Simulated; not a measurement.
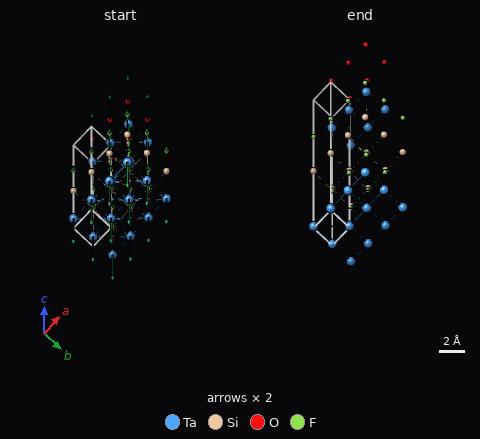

The structure of solid Ta₂SiOF₂ (a generated structure, set up in P3m1) (coarse preliminary run) before (left) and after (right) a relaxation, at one scale. The green arrows give the displacements (the part carried along by the change of the cell is left out), 2 times their true length.

Style: ball-and-stick. Shown: the cell of the calculation, repeated 3 × 2 × 1 with one cell outlined, from a free direction.

Computed with an electronic-structure code, DFT PBE, scalar-relativistic, plane waves, PAW.

Input
```yaml
crystal:
  lattice:
    - [3.0890088, 0.0, 0.0]
    - [-1.5445044, 2.67516009, 0.0]
    - [0.0, 0.0, 8.31548877]
  atoms:
    - { symbol: Ta, position: [0.0, 0.0, 0.118341] }
    - { symbol: Ta, position: [0.33333333, 0.66666667, 0.87165302] }
    - { symbol: Si, position: [0.0, 0.0, 0.449965] }
    - { symbol: O, position: [0.66666667, 0.33333333, 0.99739897] }
    - { symbol: F, position: [0.0, 0.0, 0.69194198] }
    - { symbol: F, position: [0.33333333, 0.66666667, 0.3107] }
basis:
  ecutwfc: 420
kpoints:
  mp_grid: { grid: [6, 6, 2] }
hamiltonian:
  xc: pbe
scf:
  occupations: { method: gaussian, width: 0.1 }
  lower_state_search: "off"
output:
  forces: true
  stress: true
  eigenvalues: true
relax:
  adjacent_minimum: "off"
  f_tol: 0.04
  max_steps: 70
  cell: { stress_tol: 0.4 }
```

Command:
```bash
dft run input.yaml --threads 1 --pin off --max-ram 2560MiB --backend cpu --events-out ev --progress --plain --runs-dir out
```

Question: Describe what moved and what it gained.

Answer: Over 34 accepted moves (42 points after the start) the energy falls by 1212 meV per atom. The largest force component goes from 2.5 to 0.012 eV/Å. Pressure: 45.81 GPa at the start and 0.05 GPa at the end. The line search rejected the trial steps at points 10, 17, 25, 40 of the run, counted from 0. The SCF was repeated 4 times at an unchanged geometry on a basis and grid sized afresh for the cell, which shifted the energy by 101 meV per atom at most. The atom that moves furthest relative to the cell is O4 (1.34 Å along +c). By element the largest moves are O 1.34 Å, Ta 1.33 Å, F 0.35 Å, Si 0.06 Å. The drawn cell changes as follows: a = b 3.089 → 2.965 Å (−4.0 %), c 8.315 → 12.834 Å (+54.3 %); the volume changes by +42.2 %. Among the contacts that change: Ta1–Si3 2.758 → 5.524 Å, Ta1–F6 2.396 → 4.482 Å, Ta2–O4 2.067 → 3.928 Å, Si3–F5 2.012 → 3.436 Å. Near contacts open: Si3–F5 (2.01 → 3.44 Å), Ta1–F6 (2.40 → 4.48 Å), Ta1–Si3 (2.76 → 5.52 Å), Ta2–O4 (2.07 → 3.93 Å). Among the angles between lasting bonds that change: Ta1–O4–Ta1 97.9° → 92.9°. The space group stays P3m1 (No. 156). Cost: 5 min on 1 thread of AMD EPYC (Zen 3), with other jobs on the host, peak memory 0.38 GiB.

Limits of the set-up: the k-point mesh may be coarse for a cell with partly filled bands.
